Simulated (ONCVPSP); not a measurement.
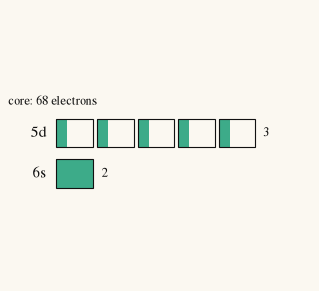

The valence shells of the reference configuration: a box for each of the 2l + 1 orbitals, shaded by the share of the shell that is filled, with the electron count at the right.

Run report: Ta, pseudopotential generation

System: tantalum (Ta, Z = 73), core [Xe] 4f14, reference valence 5d3 6s2, valence charge 5.
Method: ONCV potential, LDA (Perdew-Wang 92), scalar-relativistic, made with ONCVPSP 4.0.1.

The input:
```
# ATOM AND REFERENCE CONFIGURATION
# atsym  z   nc   nv     iexc    psfile
  Ta 73.00   12    2  -001012      upf
#
#   n    l    f
    1    0    2.00
    2    0    2.00
    2    1    6.00
    3    0    2.00
    3    1    6.00
    3    2   10.00
    4    0    2.00
    4    1    6.00
    4    2   10.00
    4    3   14.00
    5    0    2.00
    5    1    6.00
    5    2    3.00
    6    0    2.00
#
# PSEUDOPOTENTIAL AND OPTIMIZATION
# lmax
    2
#
#   l,   rc,      ep,       ncon, nbas, qcut
    0    2.30    0.00    3    7    2.40
    1    2.95    0.27    4    9    2.80
    2    2.70    0.00    5    9    7.10
#
# LOCAL POTENTIAL
# lloc, lpopt,  rc(5),   dvloc0
    4    4    1.55    2.00
#
# VANDERBILT-KLEINMAN-BYLANDER PROJECTORs
# l, nproj, debl
    0    2    2.40
    1    2    1.40
    2    2    1.50
#
# MODEL CORE CHARGE
# icmod, fcfact, rcfact
    3    2.00    1.50
#
# LOG DERIVATIVE ANALYSIS
# epsh1, epsh2, depsh
   -2.00    5.00    0.02
#
# OUTPUT GRID
# rlmax, drl
    6.00    0.01
#
# TEST CONFIGURATIONS
# ncnf
    4
# nvcnf
#   n    l    f
    2
    5    2    3.00
    6    0    1.00
#
    2
    5    2    3.00
    6    0    0.00
#
    2
    5    2    2.00
    6    0    0.00
#
    2
    5    2    4.00
    6    0    0.00
#
```

Command:
```bash
oncvpsp.x < Ta.dat > Ta.out
```

Output (extracts):
```
ONCVPSP  (Optimized Norm-Conservinng Vanderbilt PSeudopotential)
scalar-relativistic version 4.0.1

#   n    l    f        energy (Ha)
    1    0    2.00    -2.4737703E+03
    2    0    2.00    -4.2506209E+02
    2    1    6.00    -3.7263265E+02
    3    0    2.00    -9.7354838E+01
    3    1    6.00    -8.1763684E+01
    3    2   10.00    -6.3541866E+01
    4    0    2.00    -1.9824077E+01
    4    1    6.00    -1.4707383E+01
    4    2   10.00    -8.1583744E+00
    4    3   14.00    -9.1612882E-01
    5    0    2.00    -2.6898249E+00
    5    1    6.00    -1.4538906E+00
    5    2    3.00    -1.3900802E-01
    6    0    2.00    -2.0626629E-01

Reference configufation results
  iterations    28
  all-electron total energy (Ha)   -1.55953442D+04

Begin loop to  construct optimized pseudo wave functions
and semi-local pseudopoentials for all angular momenta

   Wellstate for l =  0  n =  8
     eigenvalue =   2.1937
     asymptotic potential =   2.6937
     half-point radius =  4.2879

Calculating optimized projector #   1

 for l=   0

    Fraction of norm inside rc  0.195617
    Optimizing pswf for qcut=   2.41 a_B^-1,  ecut=   2.90 Ha
    Residual kinetic energy error=  1.14D-03 Ha

    Energy error per electron        Cutoff
         Ha          eV             Ha
         0.01000     0.27211        1.87
         0.00100     0.02721        2.97
         0.00010     0.00272        9.53
         0.00001     0.00027       20.28

Calculating optimized projector #   2

 for l=   0

    Fraction of norm inside rc  0.137406
    Optimizing pswf for qcut=   2.41 a_B^-1,  ecut=   2.90 Ha
    Residual kinetic energy error=  2.05D-01 Ha

    Energy error per electron        Cutoff
         Ha          eV             Ha
         0.01000     0.27211        7.33
         0.00100     0.02721       16.48
         0.00010     0.00272       36.51
         0.00001     0.00027       80.22

WARNING wellstate: moderately localized bound state found for n= 6 l=  1
WARNING scattering state with energy  0.05000000
WARNING will be used for the first projector

   Wellstate for l =  1  n =  6
     eigenvalue =   0.0500
     asymptotic potential =   0.5500
     half-point radius =  4.8615

   Wellstate for l =  1  n =  8
     eigenvalue =   1.4500
     asymptotic potential =   1.9500
     half-point radius =  5.7127

Calculating optimized projector #   1

 for l=   1

    Fraction of norm inside rc  0.328871
    Optimizing pswf for qcut=   2.81 a_B^-1,  ecut=   3.94 Ha
    Residual kinetic energy error=  2.36D-05 Ha

    Energy error per electron        Cutoff
         Ha          eV             Ha
         0.01000     0.27211        1.28
         0.00100     0.02721        2.42
         0.00010     0.00272        3.38
         0.00001     0.00027       18.48

Calculating optimized projector #   2

 for l=   1

    Fraction of norm inside rc  0.173586
    Optimizing pswf for qcut=   2.81 a_B^-1,  ecut=   3.94 Ha
    Residual kinetic energy error=  5.13D-03 Ha

    Energy error per electron        Cutoff
         Ha          eV             Ha
         0.01000     0.27211        3.81
         0.00100     0.02721       24.52
         0.00010     0.00272       39.67
         0.00001     0.00027       50.37

   Wellstate for l =  2  n =  7
     eigenvalue =   1.3610
     asymptotic potential =   1.8610
     half-point radius =  4.9721

Calculating optimized projector #   1

 for l=   2

    Fraction of norm inside rc  0.734134
    Optimizing pswf for qcut=   7.10 a_B^-1,  ecut=  25.20 Ha
    Residual kinetic energy error=  7.42D-10 Ha

    Energy error per electron        Cutoff
         Ha          eV             Ha
         0.01000     0.27211        9.32
         0.00100     0.02721       12.60
         0.00010     0.00272       15.37
         0.00001     0.00027       17.78

Calculating optimized projector #   2

 for l=   2

    Fraction of norm inside rc  0.215809
    Optimizing pswf for qcut=   7.10 a_B^-1,  ecut=  25.20 Ha
    Residual kinetic energy error=  1.52D-08 Ha

    Energy error per electron        Cutoff
         Ha          eV             Ha
         0.01000     0.27211       10.21
         0.00100     0.02721       13.66
         0.00010     0.00272       16.82
         0.00001     0.00027       19.48

Construct Vanderbilt / Kleinmman-Bylander projectors

B matrix Hermiticity error, ll=   0
   1   2   -1.3372E-04

  Orthonormal projector coefficients  5.1377E+00  7.8931E-01

B matrix Hermiticity error, ll=   1
   1   2   -6.9919E-05

  Orthonormal projector coefficients  3.1298E+00  5.2932E-01

B matrix Hermiticity error, ll=   2
   1   2   -1.0447E-04

  Orthonormal projector coefficients -7.5585E-01 -1.6286E-01

Model core correction analysis
  based on d2Exc/dn_idn_j

d2excae - all-electron derivatives

   -1.657044D-02   -1.352020D-02
   -1.351807D-02   -2.197310D-02

d2excps - pseudofunction derivatives with no core correction

   -3.543777D-02   -1.832474D-02
   -1.832405D-02   -2.434665D-02

rms 2nd derivative error    1.009691E-02

rmatch, rhocmatch    1.9679    0.4717

Teter function model core charge with specified parameters

d2excps - pseudofunction derivatives with core correction

   -2.670748D-02   -1.545859D-02
   -1.545713D-02   -2.205022D-02

rms 2nd derivative error    5.250780E-03

Pseudoatom total energy   -4.843955

Diagnostic tests using Vanderbilt-Kleinman-Bylander pseudopotentials
  1 or more projectors used as specified by nproj input data

   l    rcore       rmatch      e in        delta e   norm test  slope test

   0   2.3128641   2.3830877  -0.2062663  -0.0000130   0.9999706   1.0001685
   0   2.3128641   2.3830877   2.1937337  -0.0000180   1.0002719   1.0002719

   1   2.9557475   3.0454904   0.0500000   0.0000009   1.0000466   1.0000466
   1   2.9557475   3.0454904   1.4500000   0.0000003   1.0002799   1.0002799

   2   2.7020763   2.7841172  -0.1390080  -0.0000025   1.0000593   1.0000527
   2   2.7020763   2.7841172   1.3609920   0.0000092   1.0000918   1.0000918

 Testing for bound ghosts
   n   l    E NL Schr. Eq   E Basis Diag.   E Cutoff

   1   0       -0.206279       -0.199233     34.69

   2   1       -0.054355       -0.044475     44.97

   3   2       -0.139011       -0.138490     60.73

 Testing for highly-localized positive-energy ghosts
       l    <radius>/rc     E Basis Diag.   E Cutoff

       0        0.326153        1.352200     34.69  WARNING - GHOST(+)

       1        0.497734        1.825830     44.97  WARNING - GHOST(+)

Test configuration 0

   n   l     f        eae           eps        diff
   1   0  2.0000-2473.77031256
   2   0  2.0000 -425.06208905
   2   1  6.0000 -372.63264963
   3   0  2.0000  -97.35483788
   3   1  6.0000  -81.76368361
   3   2 10.0000  -63.54186609
   4   0  2.0000  -19.82407657
   4   1  6.0000  -14.70738333
   4   2 10.0000   -8.15837441
   4   3 14.0000   -0.91612882
   5   0  2.0000   -2.68982487
   5   1  6.0000   -1.45389064
   5   2  3.0000   -0.13900802   -0.13901054   -2.51D-06
   6   0  2.0000   -0.20626629   -0.20627929   -1.30D-05

    Total energies and differences
      AE_ref= -1.55953442D+04  AE_tst= -1.55953442D+04  dif=  0.00D+00
      PS_ref= -4.84395466D+00  PS_tst= -4.84395466D+00  dif=  8.88D-16
      PSP excitation error= -8.88D-16

Test configuration 1

   n   l     f        eae           eps        diff
   1   0  2.0000-2474.04028140
   2   0  2.0000 -425.33030804
   2   1  6.0000 -372.90093880
   3   0  2.0000  -97.62313853
   3   1  6.0000  -82.03198611
   3   2 10.0000  -63.81005602
   4   0  2.0000  -20.09243828
   4   1  6.0000  -14.97572689
   4   2 10.0000   -8.42663470
   4   3 14.0000   -1.18428729
   5   0  2.0000   -2.95784342
   5   1  6.0000   -1.72213146
   5   2  3.0000   -0.39533187   -0.39553429   -2.02D-04
   6   0  1.0000   -0.43753262   -0.43840012   -8.67D-04

    Total energies and differences
      AE_ref= -1.55953442D+04  AE_tst= -1.55950247D+04  dif=  3.19D-01
      PS_ref= -4.84395466D+00  PS_tst= -4.52399125D+00  dif=  3.20D-01
      PSP excitation error= -4.74D-04

Test configuration 2

   n   l     f        eae           eps        diff
   1   0  2.0000-2474.35260788
   2   0  2.0000 -425.64023169
   2   1  6.0000 -373.21097073
   3   0  2.0000  -97.93277729
   3   1  6.0000  -82.34163088
   3   2 10.0000  -64.11960479
   4   0  2.0000  -20.40215602
   4   1  6.0000  -15.28544159
   4   2 10.0000   -8.73625985
   4   3 14.0000   -1.49362762
   5   0  2.0000   -3.26645362
   5   1  6.0000   -2.02985650
   5   2  3.0000   -0.68465087   -0.68622795   -1.58D-03

    Total energies and differences
      AE_ref= -1.55953442D+04  AE_tst= -1.55944624D+04  dif=  8.82D-01
      PS_ref= -4.84395466D+00  PS_tst= -3.95962307D+00  dif=  8.84D-01
      PSP excitation error= -2.55D-03

Test configuration 3

   n   l     f        eae           eps        diff
   1   0  2.0000-2474.81796007
   2   0  2.0000 -426.10728867
   2   1  6.0000 -373.67805476
   3   0  2.0000  -98.39650394
   3   1  6.0000  -82.80538417
   3   2 10.0000  -64.58394658
   4   0  2.0000  -20.86588655
   4   1  6.0000  -15.74938122
   4   2 10.0000   -9.20048878
   4   3 14.0000   -1.95672383
   5   0  2.0000   -3.72505846
   5   1  6.0000   -2.47825981
   5   2  2.0000   -1.08242924   -1.08887991   -6.45D-03

    Total energies and differences
      AE_ref= -1.55953442D+04  AE_tst= -1.55935831D+04  dif=  1.76D+00
      PS_ref= -4.84395466D+00  PS_tst= -3.07629439D+00  dif=  1.77D+00
      PSP excitation error= -6.58D-03

Test configuration 4

   n   l     f        eae           eps        diff
   1   0  2.0000-2473.96110248
   2   0  2.0000 -425.24756238
   2   1  6.0000 -372.81831965
   3   0  2.0000  -97.54155973
   3   1  6.0000  -81.95040270
   3   2 10.0000  -63.72809528
   4   0  2.0000  -20.01063790
   4   1  6.0000  -14.89377128
   4   2 10.0000   -8.34436672
   4   3 14.0000   -1.10212970
   5   0  2.0000   -2.87635083
   5   1  6.0000   -1.64579755
   5   2  4.0000   -0.34360081   -0.34294915    6.52D-04

    Total energies and differences
      AE_ref= -1.55953442D+04  AE_tst= -1.55949711D+04  dif=  3.73D-01
      PS_ref= -4.84395466D+00  PS_tst= -4.46850175D+00  dif=  3.75D-01
      PSP excitation error= -2.33D-03
```

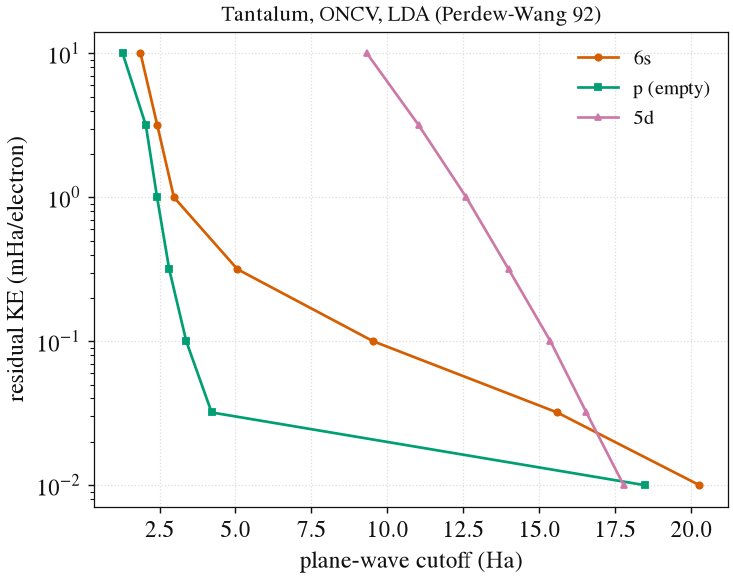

Residual kinetic energy of the pseudo-waves (the first of each channel, and further valence shells) beyond the plane-wave cutoff, as the generator prints it.

- Cutoffs for the occupied states: 13 Ha for 1 mHa and 15 Ha for 0.1 mHa per electron. The first is set by 5d.
- Cutoffs for 1 mHa per electron: 5d: 13 Ha; 6s: 3.0 Ha; p (empty): 2.4 Ha.
- Hardest wave at 1 mHa per electron: 5d, with rc = 2.70 bohr and qcut = 7.1 1/bohr. The optimisation minimises, but can't always remove, the kinetic energy above qcut²/2 = 25.2 Ha, and a larger rc would as a rule soften the wave at some cost in transferability.

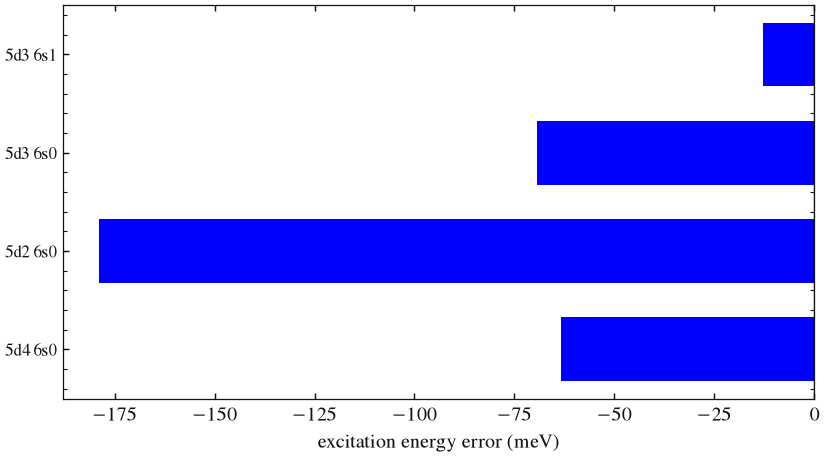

Errors, all-electron minus pseudo, of the energies of valence configurations relative to the unpolarised reference 5d3 6s2.

- Worst configuration: 5d2 6s0 (charge +3): the error is -179 meV on an all-electron energy of +47.92 eV relative to the reference, or 0.37 %.

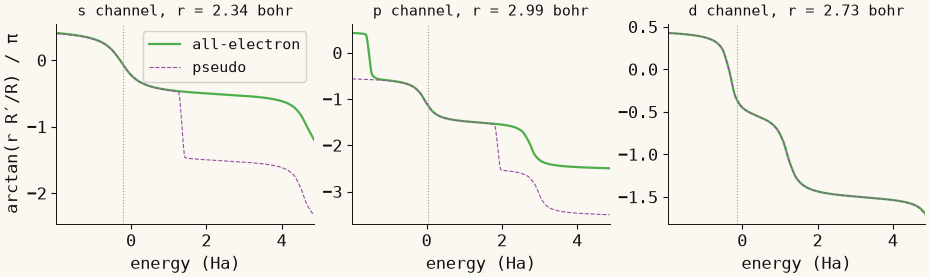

Unwrapped phase arctan(r R′/R) in units of π against energy, all-electron (solid) and pseudo (dashed); the pseudo phase is matched to the all-electron one at the reference energy. Here R(r) is the radial function. A near-vertical step is a level narrower than the spacing of the points behind the curves. The dotted line marks the reference energy of the channel. Not drawn: f: not judged.

- Range over which the phases agree within 0.05 rad: s: up to about 1.3 Ha; p: between about -1.2 and 1.8 Ha; d: up to about 4.9 Ha.
- Ghost states: Going away from the reference energies, the phases part by more than π/2 in: s at about 1.4 Ha (above its reference energy, pseudo phase lower, at the flagged ghost); p at about 1.9 Ha (above its reference energy, pseudo phase lower, at the flagged ghost); p at about -1.5 Ha (below its reference energy, pseudo phase lower, at the 5p core level, which only the all-electron atom has). Such a step is either a state that only one of the two atoms has or an ordinary level shifted in energy. The separate test gives: no bound ghost flagged; GHOST(+) flagged for s at 36.8 eV, p at 49.7 eV.

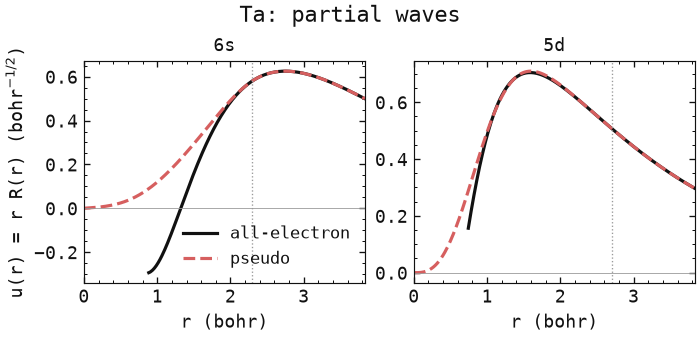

All-electron valence functions (solid) with their pseudo partners (dashed). Dotted lines mark the matching radii. The innermost oscillations of some all-electron curves aren't drawn. Pseudo-waves: 6s has no node; 5d has no node.

Key numbers:

- outcome: generated, with a spurious state above the valence levels
- cutoffs needed: 13 Ha and 15 Ha (the cutoffs at which the residual kinetic energy of the hardest occupied pseudo-wave falls to 1 and 0.1 mHa per electron)
- ghost test: no bound ghost flagged; GHOST(+) flagged for s at 36.8 eV, p at 49.7 eV
- largest excitation error: -179 meV (all-electron minus pseudo) for 5d2 6s0, out of 4 test configurations
- rms error of d²Exc/dni dnj: 10.10 mHa without and 5.25 mHa with the model core
- clearest signs, in the scattering phases, of states that the all-electron atom lacks: s near 1.4 Ha, p near 1.8 Ha
- range over which the phases arctan(r R′/R) at the test radius agree within 0.05 rad (a looser test near the poles than one of phase shifts): s: up to about 1.3 Ha; p: between about -1.2 and 1.8 Ha; d: up to about 4.9 Ha; f: not judged, local potential alone
- hardware: 1 CPU thread, shared host
- wall time: 4.5 s

Notes:

The scattering phases show an s state near 1.4 Ha, 1.6 Ha above the channel's reference energy, that the all-electron atom lacks; it spoils states at that energy. Warnings of the program, in the generation or the tests: wellstate: moderately localized bound state found for n= 6 l= 1.
